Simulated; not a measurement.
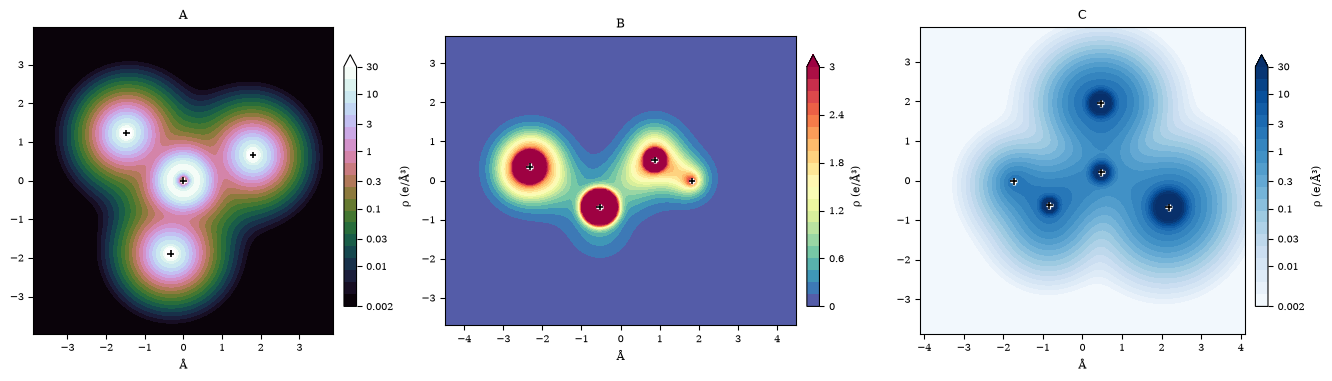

The total electron density of 3 systems, each on a plane through atoms (crosses mark nuclei in the plane).

The calculation used RKS PBE0-D4/def2-TZVPP.

System 1: CH3BBrCl (SMILES CB(Cl)Br), the plane of atoms C1, B2 and Br4. Geometry: PBE0-D4/def2-TZVP.

```yaml
atoms:
  - { symbol: C, position_ang: [0.0572, 0.7565, 0.0317] }
  - { symbol: B, position_ang: [0.0218, -0.7937, 0.0058] }
  - { symbol: Cl, position_ang: [1.0795, -1.7678, 0.9941] }
  - { symbol: Br, position_ang: [-1.2195, -1.7061, -1.1369] }
  - { symbol: H, position_ang: [0.8201, 1.1575, 0.6987] }
  - { symbol: H, position_ang: [0.2233, 1.1444, -0.9783] }
  - { symbol: H, position_ang: [-0.9211, 1.1413, 0.3391] }
```

System 2: F3In (SMILES [F][In]([F])[F]), the molecular plane. Geometry: PBE0-D4/def2-TZVP; core potentials replace the inner electrons of In.

| atom | x (Å) | y (Å) | z (Å) |
| --- | --- | --- | --- |
| F | -1.3057 | -0.3755 | 1.3398 |
| In | 0.0139 | -0.0151 | -0.0051 |
| F | 1.7681 | -0.7771 | 0.1437 |
| F | -0.4210 | 1.1074 | -1.4987 |

System 3: CH5ClSi (SMILES C[SiH2]Cl), the plane of atoms Si2, C1 and H4. Geometry: PBE0-D4/def2-TZVP.

```yaml
atoms:
  - { symbol: C, position_ang: [-0.6120, 0.7854, -0.1730] }
  - { symbol: Si, position_ang: [0.4397, -0.7288, 0.0493] }
  - { symbol: Cl, position_ang: [1.8880, -0.3639, 1.4711] }
  - { symbol: H, position_ang: [-1.3813, 0.5989, -0.9276] }
  - { symbol: H, position_ang: [-0.0065, 1.6327, -0.5006] }
  - { symbol: H, position_ang: [-1.1058, 1.0548, 0.7628] }
  - { symbol: H, position_ang: [1.1391, -1.0955, -1.2063] }
  - { symbol: H, position_ang: [-0.3612, -1.8836, 0.5243] }
```

Q: Match each panel to its system.

A: Panel A is system 2, F3In: the plane holds F and In. In–F (1.92 Å): ρ at the midpoint is about 0.85 e/Å³. Panel B is system 3, CH5ClSi: the plane holds C, Si, Cl and H. C–Si (1.86 Å): ρ at the midpoint is about 0.99 e/Å³. Panel C is system 1, CH3BBrCl: the plane holds C, B, Cl, Br and H. C–B (1.55 Å): the density is about 1.5 e/Å³ at the midpoint.

Timing: 3 timed runs behind this (PBE0-D4/def2-TZVPP single point; inputs of 4 to 8 atoms) needed 1.1 to 4.9 s of wall time each, on 2 threads (processor not recorded). Launch command of the longest: `dft run in.yaml --threads 2 --pin off --events-out ev --progress --plain --max-ram 32768MiB --backend cpu`. The program was a development build.
